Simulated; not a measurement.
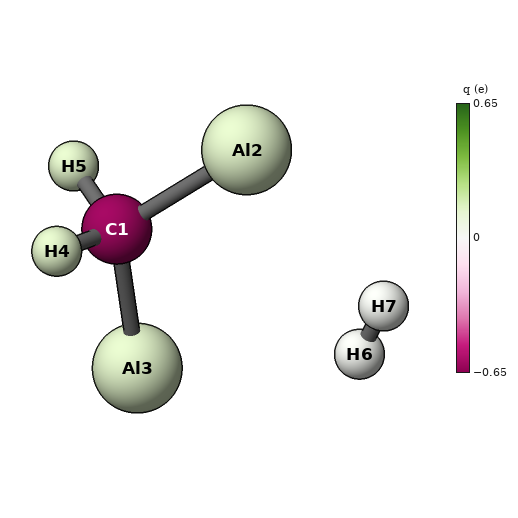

Atoms are coloured by their Mulliken charges. The geometry was computed by an optimisation with PBE0-D4/def2-TZVP. No frequency run is at hand to confirm it as a minimum. Level of theory: RKS PBE0-D4/def2-TZVP.

List the Mulliken charges.

```json
{"atom": "C1", "value (e)": "−0.60"}
{"atom": "Al2", "value (e)": "0.14"}
{"atom": "Al3", "value (e)": "0.14"}
{"atom": "H4", "value (e)": "0.14"}
{"atom": "H5", "value (e)": "0.14"}
{"atom": "H6", "value (e)": "0.02"}
{"atom": "H7", "value (e)": "0.02"}
```

Mulliken values depend strongly on the basis set and can even reverse the polarity of a bond.

Run time: the PBE0-D4/def2-TZVP run behind this (7 atoms in its input) needed 18 s of wall time on 2 threads of Arm Neoverse V1. The host was shared, and the program was a development build.
